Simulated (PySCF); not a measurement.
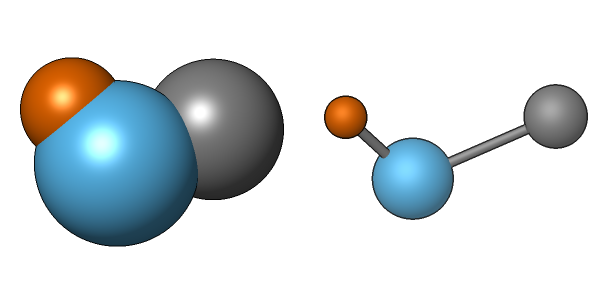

Both panels show the same species. Colours: lawrencium blue, oxygen orange, iodine grey.

Charge 0, singlet.

Identify the structure.

Formula LrIO. The point group is Cs. Coordination: 1 Lr bent.

The parts below concern this one geometry. Atoms keep their numbers from picture to picture. Computed geometry: PBE0/RSC97/def2-SVP with core potentials optimisation.

Charges

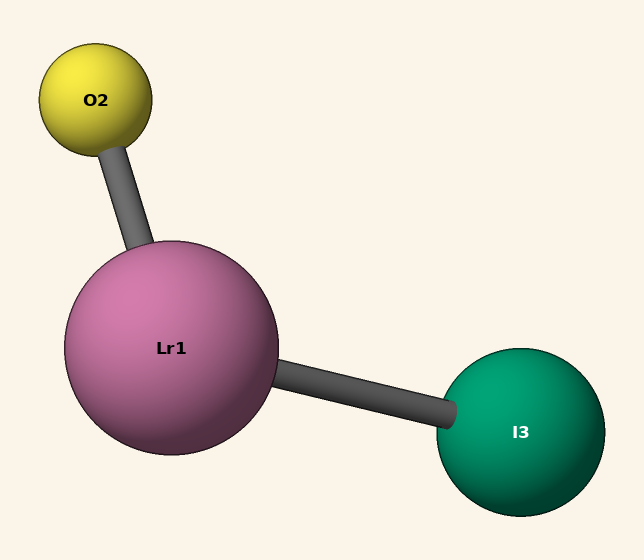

The questions are on atomic polar tensor charges. Level of theory: RKS-based PBE0, Lr Stuttgart RSC 1997 with ECP60, O def2-SVP, I def2-SVP with ECP28; scalar-relativistic core potentials; density fitting (PySCF 2.14.0).

Give the atomic polar tensor charges atom by atom.

```json
{"atom": "Lr1", "value (e)": "1.46"}
{"atom": "O2", "value (e)": "−0.94"}
{"atom": "I3", "value (e)": "−0.52"}
```

Bond orders

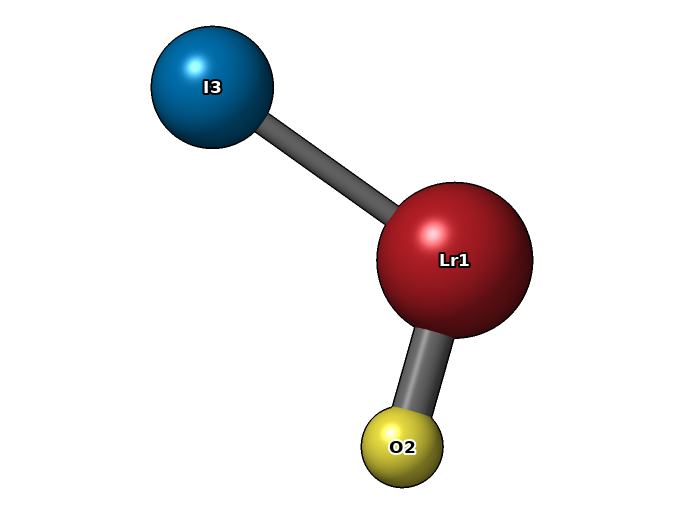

The thickness of each stick grows with its Mayer bond order. Method: PBE0/RSC97/def2-SVP, core potentials on I, Lr (PySCF 2.14.0).

List the Mayer bond orders of Lr1–O2, Lr1–I3.

```tsv
bond	Mayer order	length (Å)
Lr1–O2	2.32	1.828
Lr1–I3	1.17	2.809
```

Dipole moment

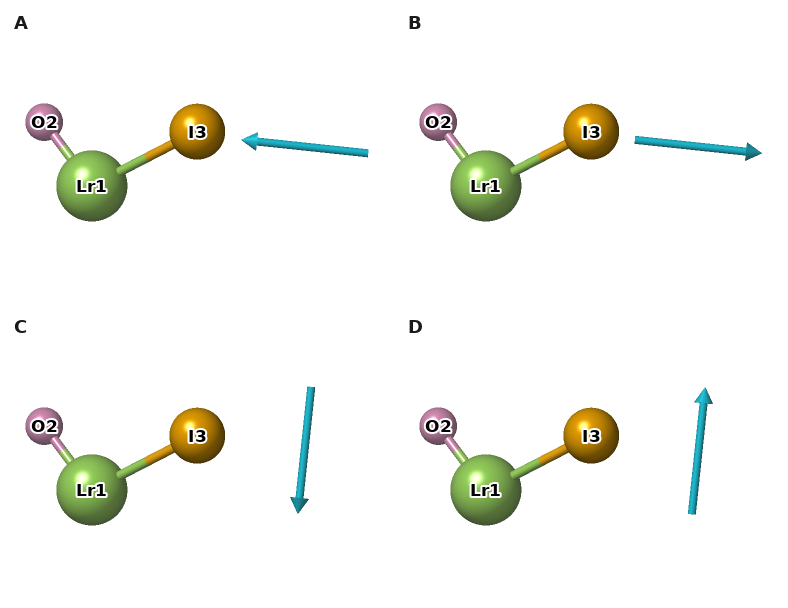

The same molecule four times, each with an arrow. Level of theory: RKS-based PBE0, Lr Stuttgart RSC 1997 with ECP60, O def2-SVP, I def2-SVP with ECP28; scalar-relativistic core potentials; density fitting (PySCF 2.14.0).

Question: Which arrow points along the dipole moment, from the negative to the positive end?

Answer: C. The dipole moment is 7.22 D; it points from the side of O2, I3 to the side of Lr1 (the outermost atoms at the two ends).

The search tried a few shapes and spins; others may lie lower.

Timing: the PySCF run behind this (3 atoms in its input) took 71 s of wall time on 4 threads (processor not recorded).
